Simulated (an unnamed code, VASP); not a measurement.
# ZrSe2 (1T-ZrSe2 monolayer) in two plane-wave programs, part 2 of 2

Aim: how closely do two programs agree when they are given the same cell, functional and k mesh?

VASP 6.6.1 and the unnamed code.

So far: The starting structure; VASP: band structure, PBE with D3(BJ), spin-orbit coupling.

**3. The unnamed code: band structure, PBE with D3(BJ), spin-orbit coupling**

Level of this step: the unnamed code beside VASP: Kohn-Sham DFT, plane waves, PBE with D3(BJ), spin-orbit coupling (unnamed code).

The unnamed code runs on its fully relativistic PAW (standard-fr) files.

The same cell, functional, mesh and smearing now go to the unnamed code, which takes its cutoff from its data sets.

The input, input.yaml:

```yaml
crystal:
  lattice:
    - [3.7511859214, 0.0, 0.0]
    - [-1.8755929607, 3.2486223022, 0.0]
    - [0.0, 0.0, 22.0]
  atoms:
    - { symbol: Zr, position: [0.0, 0.0, 0.5] }
    - { symbol: Se, position: [0.3333333333, 0.6666666667, 0.4274063467] }
    - { symbol: Se, position: [0.6666666667, 0.3333333333, 0.5725936533] }
hamiltonian:
  xc: pbe
  pseudopotentials: { kind: paw_fr }
  dispersion: d3bj
magnetization:
  noncollinear: true
  spin_orbit: true
kpoints:
  mp_grid: { grid: [9, 9, 1] }
  band_path:
    path:
      - [0.0, 0.0, 0.0]
      - [0.03846, 0.0, 0.0]
      - [0.07692, 0.0, 0.0]
      - [0.15385, 0.0, 0.0]
      - [0.19231, 0.0, 0.0]
      - [0.26923, 0.0, 0.0]
      - [0.30769, 0.0, 0.0]
      - [0.34615, 0.0, 0.0]
      - [0.42308, 0.0, 0.0]
      - [0.46154, 0.0, 0.0]
      - [0.5, 0.0, 0.0]
      - [0.48718, 0.02564, 0.0]
      - [0.47436, 0.05128, 0.0]
      - [0.44872, 0.10256, 0.0]
      - [0.4359, 0.12821, 0.0]
      - [0.41026, 0.17949, 0.0]
      - [0.39744, 0.20513, 0.0]
      - [0.37179, 0.25641, 0.0]
      - [0.35897, 0.28205, 0.0]
      - [0.34615, 0.30769, 0.0]
      - [0.33333, 0.33333, 0.0]
      - [0.30769, 0.30769, 0.0]
      - [0.25641, 0.25641, 0.0]
      - [0.23077, 0.23077, 0.0]
      - [0.20513, 0.20513, 0.0]
      - [0.15385, 0.15385, 0.0]
      - [0.12821, 0.12821, 0.0]
      - [0.07692, 0.07692, 0.0]
      - [0.05128, 0.05128, 0.0]
      - [0.0, 0.0, 0.0]
    npoints: 1
scf:
  occupations: { method: gaussian, width: 0.03 }
  n_extra_bands: 14
efield:
  axis: 3
  dipole_correction: true
  ramp_width: 0.04
output:
  forces: true
  eigenvalues: true
```

On the command line:

```sh
dft run input.yaml --threads 4 --pin off --max-ram 9216MiB --backend cpu --events-out ev --progress --plain --runs-dir out
```

Numbers of over 12 decimals in the logs are rounded to 6 here.

The program printed:

```text
scf.n_extra_bands = 14 over 44 filled bands (N_el = 44.0): the run solves 58 bands
Engine: dft, aarch64-unknown-linux-gnu
Pseudopotentials: kind: paw_fr
Pseudopotential: Zr, paw_fr, valence charge 12, recommended cutoff 420 eV (normal), Zr.paw#standard-fr
Pseudopotential: Se, paw_fr, valence charge 16, recommended cutoff 420 eV (normal), Se.paw#standard-fr
Functional definition: PBE
  parameter kappa = 0.804
  parameter beta = 0.066725
  exchange = pbe_x(kappa = kappa, mu = beta*pi^2/3)
  correlation = pbe_c(beta = beta)
non-collinear run that drives no moment, with spin-orbit: no starting moment large enough to seed its density (crystal.atoms[].spin), no starting occupations that ask for one, no magnetisation constraint and no magnetic field, so the semilocal B_xc is pinned to zero
Crystal: 3 atoms, lattice volume = 268.096 Å³
Basis set: ecut = 420 eV, 5269 PW (Γ), exchange–correlation on 54×54×300 points (8 copies of the dense FFT grid, shifted against one another)
Bands: 58, of which v1, the nominal top of the filled ones, is band 44 counted from 1 (43 counted from 0)
Symmetry: 6 space group operations + 6 with time reversal
k-points: 12 of 81 (time reversal used)
Projection manifold: j_resolved (fully-relativistic pseudo-atomic orbitals)
Non-local potential: Zr, projectors of the file, l = 0: 3, l = 1: 4, l = 2: 4, l = 3: 4
Non-local potential: Se, projectors of the file, l = 0: 2, l = 1: 4, l = 2: 6, l = 3: 2
PAW form: soft (Blöchl's): semilocal exchange-correlation on the pseudo side does not see the compensation charge
PAW one-centre angular grid: Zr, 590 points (default); XC on 64 Gauss nodes
PAW one-centre angular grid: Se, 590 points (default); XC on 96 Gauss nodes
Initial density: superposition of atomic densities (neutral atoms: chi_scale 0, normalization atom)
Initial wavefunctions: pseudopotential atomic-orbital guess
Functional: x = pbe(κ = 0.804, μ = 0.219515), c = pbe(β = 0.066725)
SCF iter   1: F=—  HF=-15128.541996 eV  |F-HF|=—  |Δ(HF+E_count)|=         —  Δρ=2.05e-2  dr2=1.73e0  dr2_m=0.00e0 (ungated)  ethr=3.10e-3  |M|=0.00e0 ∫|m|=0.00e0 μB  |m|>n=0.0e0 m-floor=0.0e0 τ_xc=0.0e0  β_m=0.30  p=0.000 e·Å  D=6.82e-14 V/Å  ΔV_dip=-0.00 eV  dr2_dipole=1.11e-7  V_vac-E_F(+/−)=6.46/6.46 eV  ⟨swp⟩=9.0  Hψ=3438  notcnv=0  defer=19
efield: sawtooth ramp at fractional position 0.9800 (placed from the atoms, in the widest stretch of the axis that holds none; the zero of the levels goes with the place), width 0.0400; the density the first Hamiltonian is built on has a dipole p = 0.000 e·Å; the dipole correction subtracts the counter field D = 6.82e-14 V/Å, which shifts the + side's vacuum level by -0.00 eV against the − side's; the planar-averaged density in the ramp window peaks in size at 6.4e-6 e/Å³
preconditioner: auto → Resta (q_TF=auto, 2.019 Å⁻¹)  ε∞=1.9  [insulator: Δε(μ)=0.815 eV  Ē_g=9.373 eV  σ=0.030 eV  W_gap=1.00  n_scr=44 (ndim 8)  ℏωp=9.1 eV  f_vac=0.687  D(μ)=0.00/eV (n_scr^D=0)  ε∞_Penn≈1.9  vacuum switching on, ρ_ref=6.4e-3 e/Å³]
spin=Noncollinear: Resta preconditioning applied to the charge; magnetization (m_x, m_y, m_z) channels mix plain (no charge-response kernel on spin).
SCF iter   2: F=—  HF=-15128.166482 eV  |F-HF|=—  |Δ(HF+E_count)|=   3.76e-1  Δρ=1.15e-2  dr2=4.91e-1  dr2_m=0.00e0 (ungated)  ethr=3.10e-3  |M|=0.00e0 ∫|m|=0.00e0 μB  |m|>n=0.0e0 m-floor=0.0e0 τ_xc=0.0e0  β_m=0.43  p=0.000 e·Å  D=6.15e-5 V/Å  ΔV_dip=-0.00 eV  dr2_dipole=3.21e-7  V_vac-E_F(+/−)=6.14/6.14 eV  ⟨swp⟩=2.4  Hψ=995  notcnv=0  defer=94
SCF iter   3: F=—  HF=-15128.060420 eV  |F-HF|=—  |Δ(HF+E_count)|=   1.06e-1  Δρ=5.16e-3  dr2=7.55e-2  dr2_m=0.00e0 (ungated)  ethr=1.12e-3  |M|=0.00e0 ∫|m|=0.00e0 μB  |m|>n=0.0e0 m-floor=0.0e0 τ_xc=0.0e0  β_m=0.44  p=-0.000 e·Å  D=-2.12e-4 V/Å  ΔV_dip=0.00 eV  dr2_dipole=3.54e-6  V_vac-E_F(+/−)=5.46/5.45 eV  ⟨swp⟩=2.0  Hψ=866  notcnv=0  defer=94
SCF iter   4: F=—  HF=-15128.055149 eV  |F-HF|=—  |Δ(HF+E_count)|=   5.27e-3  Δρ=2.29e-3  dr2=9.40e-3  dr2_m=0.00e0 (ungated)  ethr=1.72e-4  |M|=0.00e0 ∫|m|=0.00e0 μB  |m|>n=0.0e0 m-floor=0.0e0 τ_xc=0.0e0  β_m=0.61  p=0.000 e·Å  D=2.67e-4 V/Å  ΔV_dip=-0.01 eV  dr2_dipole=7.10e-6  V_vac-E_F(+/−)=5.35/5.35 eV  ⟨swp⟩=2.2  Hψ=824  notcnv=0  defer=94
SCF iter   5: F=—  HF=-15128.056582 eV  |F-HF|=—  |Δ(HF+E_count)|=   1.43e-3  Δρ=4.12e-4  dr2=1.63e-3  dr2_m=0.00e0 (ungated)  ethr=2.14e-5  |M|=0.00e0 ∫|m|=0.00e0 μB  |m|>n=0.0e0 m-floor=0.0e0 τ_xc=0.0e0  β_m=0.55  p=-0.002 e·Å  D=-1.51e-3 V/Å  ΔV_dip=0.03 eV  dr2_dipole=1.92e-4  V_vac-E_F(+/−)=5.25/5.22 eV  ⟨swp⟩=2.0  Hψ=868  notcnv=0  defer=94
SCF iter   6: F=—  HF=-15128.056557 eV  |F-HF|=—  |Δ(HF+E_count)|=   2.49e-5  Δρ=2.49e-4  dr2=1.04e-3  dr2_m=0.00e0 (ungated)  ethr=3.71e-6  |M|=0.00e0 ∫|m|=0.00e0 μB  |m|>n=0.0e0 m-floor=0.0e0 τ_xc=0.0e0  β_m=0.43  p=0.002 e·Å  D=1.68e-3 V/Å  ΔV_dip=-0.04 eV  dr2_dipole=2.47e-4  V_vac-E_F(+/−)=5.22/5.26 eV  ⟨swp⟩=2.1  Hψ=761  notcnv=0  defer=94
SCF iter   7: F=—  HF=-15128.056453 eV  |F-HF|=—  |Δ(HF+E_count)|=   1.05e-4  Δρ=1.19e-4  dr2=2.35e-5  dr2_m=0.00e0 (ungated)  ethr=2.36e-6  |M|=0.00e0 ∫|m|=0.00e0 μB  |m|>n=0.0e0 m-floor=0.0e0 τ_xc=0.0e0  β_m=0.64  p=0.000 e·Å  D=8.50e-5 V/Å  ΔV_dip=-0.00 eV  dr2_dipole=1.61e-7  V_vac-E_F(+/−)=5.24/5.24 eV  ⟨swp⟩=2.0  Hψ=702  notcnv=0  defer=94
SCF iter   8: F=—  HF=-15128.056494 eV  |F-HF|=—  |Δ(HF+E_count)|=   4.12e-5  Δρ=2.71e-5  dr2=5.53e-6  dr2_m=0.00e0 (ungated)  ethr=5.34e-8  |M|=0.00e0 ∫|m|=0.00e0 μB  |m|>n=0.0e0 m-floor=0.0e0 τ_xc=0.0e0  β_m=0.69  p=0.000 e·Å  D=8.27e-5 V/Å  ΔV_dip=-0.00 eV  dr2_dipole=7.85e-7  V_vac-E_F(+/−)=5.24/5.24 eV  ⟨swp⟩=2.0  Hψ=942  notcnv=0  defer=94
SCF iter   9: F=-15128.056494 eV  HF=-15128.056494 eV  |F-HF|=1.73e-8  |Δ(HF+E_count)|=   1.52e-7  Δρ=3.76e-6  dr2=4.31e-8  dr2_m=0.00e0 (ungated)  ethr=2.27e-10  |M|=0.00e0 ∫|m|=0.00e0 μB  |m|>n=0.0e0 m-floor=0.0e0 τ_xc=0.0e0  p=-0.000 e·Å  D=-4.64e-6 V/Å  ΔV_dip=0.00 eV  dr2_dipole=3.57e-11  V_vac-E_F(+/−)=5.24/5.24 eV  ⟨swp⟩=17.3  Hψ=4387  notcnv=0
SCF 1 converged in 9 iterations: F = -15128.056494 eV  dr2 = 4.31e-8
  greatest PAW one-centre occupation: 0.999 electrons in one spin orbital (limit 2), on the Se atom at site 1 (counted from 0), in its partial waves of l = 2
NSCF: frozen V_eff on 30 k-points
efield: sawtooth ramp at fractional position 0.9800 (kept from the solve that this one continues, or follows in the run), width 0.0400; the density the first Hamiltonian is built on has a dipole p = -0.000 e·Å; the dipole correction subtracts the counter field D = -4.64e-6 V/Å, which shifts the + side's vacuum level by +0.00 eV against the − side's; the planar-averaged density in the ramp window peaks in size at 6.2e-6 e/Å³
SCF converged after 9 iterations
Magnetization: |M| = 0.0000 μB,  M = (+0.0000, +0.0000, +0.0000) μB
Absolute magnetization: 0.0000 μB (∫|m|)
  site 0: m = (+0.0000, +0.0000, +0.0000) μB, |m| = 0.0000 μB  (R = 1.11 Å)
  site 1: m = (+0.0000, +0.0000, +0.0000) μB, |m| = 0.0000 μB  (R = 1.11 Å)
  site 2: m = (+0.0000, +0.0000, +0.0000) μB, |m| = 0.0000 μB  (R = 1.11 Å)
Free energy (F): -15128.056494 eV
Harris-Foulkes:  -15128.056494 eV  (|F-HF|=1.73e-8)
Internal energy: -15128.056494 eV  (E = F + TS)
E sigma→0 (E₀):  -15128.056494 eV
Fermi energy:    -1.138274 eV
Dipole field:    D = -0.000012 V/Å  (p = -0.000017 e·Å, saw-weighted, corrected)
Work function:   Φ+ = 5.2364 eV   Φ− = 5.2361 eV
Levels:          The Fermi level and band energies are counted from a zero that moves with the ramp; work functions are not
--- Per-component energies (eV) ---
  E_band       = -1341.555373
  E_kinetic    = 570.251247
  E_local      = -36995.068583  (includes V_loc(G=0)·N_el)
  E_nonlocal   = -1113.583440
  E_hartree    = 18113.071288
  E_xc         = -371.067889
  E_vxc        = -388.456555  (∫ρ·V_xc dr)
  E_paw        = -6776.924269  (= ΣΔE_a)
  E_vpaw       = 359.176482  (= ΣTr[D̂ρ^β])
  E_aug_tail   = -0.001163  (compensation charges beyond the density's cutoff)
  E_efield     = 0.000000  (sawtooth field / dipole correction)
  E_vefield    = 0.000000  (∫n·V_field dr)
  E_ewald      = 11446.086821
  E_disp       = -0.820506  (pairwise vdW)
  E_smearing   = -0.000000  (= −TS)
  E_closure    = -0.000000  (closes the sum)
  Σ components = -15128.056494   (vs F -15128.056494, Δ=0.00e0)
--- Forces (eV/Å), atoms counted from 1 ---
  atom   1  Zr    -0.00000000    -0.00000000    -0.00000282
  atom   2  Se     0.00000000    -0.00000000     0.01854423
  atom   3  Se     0.00000000     0.00000000    -0.01851963
  max |Σ_I F_I| component: 2.18e-5 eV/Å
--- Band table (eV; the first three rows and the last of 12) ---
  k-point 0: bands = [... 40 lower, -1.5388, -1.5388, -1.2496, -1.2496, -0.3161, -0.3161, -0.3077, -0.3077, ... 10 higher]
  k-point 1: bands = [... 40 lower, -2.2451, -2.2450, -1.7780, -1.7780, -0.2689, -0.2689, 0.1353, 0.1353, ... 10 higher]
  k-point 2: bands = [... 40 lower, -2.3837, -2.3837, -2.1567, -2.1567, -0.5467, -0.5467, 0.7034, 0.7034, ... 10 higher]
  k-point 11: bands = [... 40 lower, -3.6184, -3.6184, -3.4517, -3.4517, 0.4984, 0.4984, 0.9446, 0.9447, ... 10 higher]
```

It took 33 s on 4 threads of Arm Neoverse V1, shared host; peak memory 1.5 GiB; 2.1 min of CPU time.

In the SCF lines HF is the Harris–Foulkes energy and dr2 the Hartree energy of the density residual, in eV; the loop may stop once dr2 is under the threshold and the program's other checks hold. Hψ counts applications of the Hamiltonian.

**4. Comparison**

Known differences besides the PAW data sets themselves: spin-orbit coupling enters by fully relativistic files in the unnamed code and inside the spheres in VASP; the data sets hold 44 valence electrons in the unnamed code (fully relativistic PAW (standard-fr) files) and 24 in VASP; the cutoff is 420 eV in the unnamed code and 350 eV in VASP (PREC = Normal). Total energies have different zeros and are not compared.

Compared:

| quantity | unnamed code | VASP | difference |
| --- | --- | --- | --- |
| gap over the path points (eV) | 0.206 | 0.204 | +0.002 |

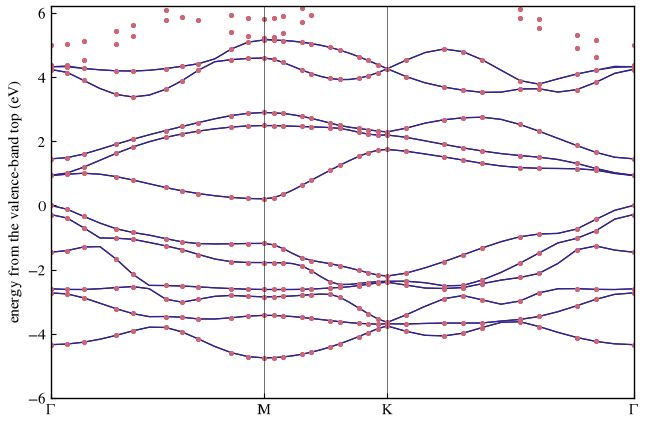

Bands from VASP (lines) and levels from the unnamed code (dots). Dots without a line are higher empty bands that the VASP plot leaves out.

Levels at points of the path, from each program's valence-band top (eV; 8 filled, then empty):

| k (reciprocal lattice) | unnamed code | VASP |
| --- | --- | --- |
| 0.000 0.000 0.000 | -2.60 -2.60 -1.46 -1.46 -0.29 -0.29 0.00 0.00 0.93 0.93 0.94 0.94 1.45 1.45 | -2.60 -2.60 -1.46 -1.46 -0.29 -0.29 0.00 0.00 0.93 0.93 0.94 0.94 1.45 1.45 |
| 0.038 0.000 0.000 | -2.62 -2.62 -1.41 -1.41 -0.40 -0.40 -0.12 -0.12 0.98 0.98 1.01 1.01 1.49 1.49 | -2.62 -2.62 -1.41 -1.41 -0.39 -0.39 -0.12 -0.12 0.97 0.97 1.01 1.01 1.49 1.49 |
| 0.077 0.000 0.000 | -2.62 -2.62 -1.30 -1.30 -0.70 -0.70 -0.34 -0.34 1.01 1.01 1.19 1.19 1.60 1.60 | -2.62 -2.62 -1.30 -1.30 -0.69 -0.69 -0.34 -0.34 1.00 1.00 1.19 1.19 1.60 1.60 |
| 0.154 0.000 0.000 | -2.56 -2.56 -1.68 -1.68 -1.02 -1.02 -0.73 -0.73 0.90 0.90 1.63 1.63 1.91 1.91 | -2.56 -2.56 -1.68 -1.68 -1.02 -1.02 -0.73 -0.73 0.90 0.90 1.62 1.62 1.91 1.91 |
| 0.192 0.000 0.000 | -2.53 -2.53 -2.15 -2.15 -1.06 -1.06 -0.84 -0.84 0.80 0.80 1.82 1.82 2.06 2.06 | -2.53 -2.53 -2.15 -2.15 -1.06 -1.06 -0.84 -0.84 0.79 0.79 1.82 1.82 2.06 2.06 |
| 0.269 0.000 0.000 | -2.92 -2.92 -2.50 -2.50 -1.26 -1.26 -1.03 -1.03 0.56 0.56 2.12 2.12 2.33 2.33 | -2.92 -2.92 -2.50 -2.50 -1.26 -1.26 -1.03 -1.03 0.56 0.56 2.12 2.12 2.33 2.33 |
| 0.308 0.000 0.000 | -3.02 -3.02 -2.51 -2.51 -1.38 -1.38 -1.14 -1.14 0.46 0.46 2.23 2.23 2.46 2.46 | -3.02 -3.02 -2.51 -2.51 -1.38 -1.38 -1.14 -1.14 0.45 0.45 2.23 2.23 2.46 2.46 |
| 0.346 0.000 0.000 | -2.93 -2.93 -2.54 -2.54 -1.53 -1.53 -1.19 -1.19 0.37 0.37 2.32 2.32 2.58 2.58 | -2.93 -2.93 -2.54 -2.54 -1.53 -1.53 -1.19 -1.19 0.37 0.37 2.32 2.32 2.58 2.58 |
| 0.423 0.000 0.000 | -2.81 -2.81 -2.59 -2.59 -1.76 -1.76 -1.20 -1.20 0.25 0.25 2.44 2.44 2.80 2.80 | -2.81 -2.81 -2.59 -2.59 -1.76 -1.76 -1.20 -1.20 0.25 0.25 2.44 2.44 2.80 2.80 |
| 0.462 0.000 0.000 | -2.83 -2.83 -2.61 -2.61 -1.78 -1.78 -1.19 -1.19 0.22 0.22 2.48 2.48 2.87 2.87 | -2.83 -2.83 -2.61 -2.61 -1.78 -1.78 -1.19 -1.19 0.22 0.22 2.48 2.48 2.87 2.87 |

At this near-relaxed geometry the largest component of a force difference is 26 meV/Å. Among the levels compared (up to four filled and three empty ones at each point), filled levels agree within 4 meV and empty ones within 4 meV.

**5. Looking for the cause**

The difference is large enough to ask for its cause, so further runs change the set-up of one program at a time, as the table lists.

| run | r.m.s. force difference (meV/Å) |
| --- | --- |
| as above | 12 |
| unnamed code's larger PAW set (cutoff 580 eV) | 11 |
| norm-conserving potentials (cutoff 1170 eV) | 6.7 |

Wall times of the further runs, in the table's order: the unnamed code 69 s and the unnamed code 2.1 min, on 4 threads of Arm Neoverse V1, shared host.

**6. Summary of results**

```yaml
r_m_s_force_difference_band_structure_pbe_with_d3_bj_spin_orbit_coupling: 12 meV/Å
```

In words: The r.m.s. force difference is 12 meV/Å (band structure, PBE with D3(BJ), spin-orbit coupling), at about the 12 meV/Å picked in this series as the mark of a large difference. For band structure, PBE with D3(BJ), spin-orbit coupling: norm-conserving potentials (cutoff 1170 eV) cuts the r.m.s. force difference from 12 to 6.7 meV/Å; whether that points to the cause isn't shown, since only the unnamed code's side was varied. 6 further runs on this material are not shown. How closely two codes agree says nothing of how well the functional describes the real material.

[Lines on the potential files, build, host, timing and source positions are cut from VASP's logs without a mark.]

[Logs are printed without paths, hosts, clocks, repeated set-up lines and the standing remarks that a program may print on its own settings, such as how far it seeks lower states.]

[Hosts, paths, dates, database ids (printed as entryN), source tags and the programs' standing remarks are cut or masked in the printed files.]
